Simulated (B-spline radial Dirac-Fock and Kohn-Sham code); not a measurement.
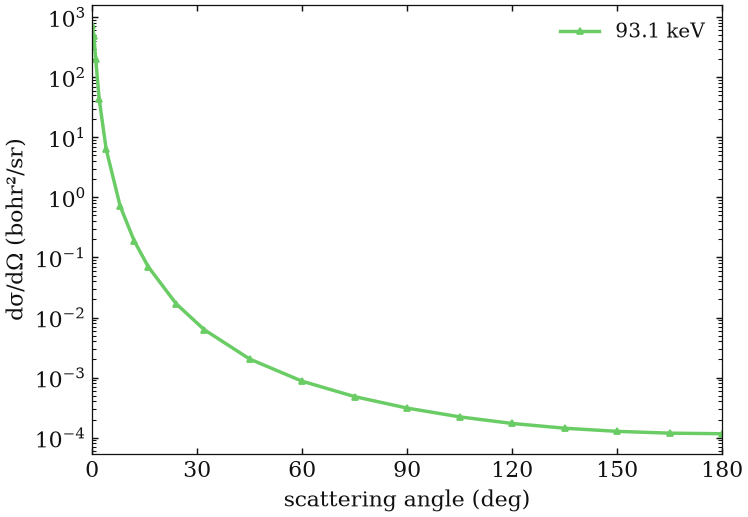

Differential cross section for elastic electron scattering against angle at 93.1 keV, computed at the marked angles. The figure is for neutral Rn. The calculation used Dirac partial waves in the static Dirac–Fock field with Furness–McCarthy exchange, no polarisation or absorption (a radial B-spline solver).

Q: What does this calculation give for the integrated and first transport cross sections at 93.1 keV, and for the share scattered backwards?

A: 0.967 and 0.00669 bohr²; 0.12 % goes into the backward hemisphere.

Q: By what factor does the cross section at 93.1 keV drop from 0° to 180°?

A: From 740 to 1.2 × 10⁻⁴ bohr²/sr, a factor of 6.4 × 10⁶.
